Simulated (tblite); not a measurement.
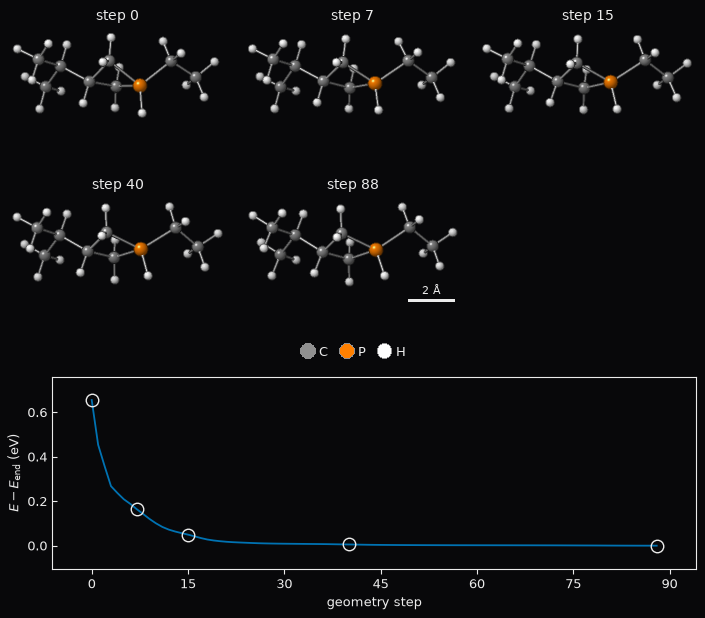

Frames of a relaxation of C8H18P (charge +1), marked on the history of the run. Style: ball-and-stick. Shown from a free direction.

Level of theory: GFN2-xTB geometry optimisation, gas phase (tblite). 

Q: Describe the path.

A: After 88 geometry steps the energy has fallen by 0.655 eV. The largest move after the best rigid fit is that of an H atom, 0.45 Å. Largest moves by element: H 0.45 Å, P 0.23 Å, C 0.23 Å. Some distances before and after: C–P 1.784 → 1.819 Å, H–P 1.404 → 1.382 Å, C–H 1.108 → 1.086 Å, C–C 1.579 → 1.559 Å. Among the angles between lasting bonds that change: C–P–C 105.6° → 122.4°, C–P–H 125.3° → 108.9°, C–P–C 106.4° → 120.9°. The run took 0.89 s on 1 thread of Arm Neoverse V1, on a shared host. From step 0 to 7: an H atom moves most (0.17 Å), energy −0.491 eV. From step 7 to 15: an H atom moves most (0.19 Å), energy −0.115 eV. From step 15 to 40: an H atom moves most (0.14 Å), energy −0.044 eV. From step 40 to 88: H atoms move most (0.13 Å), energy −0.005 eV.
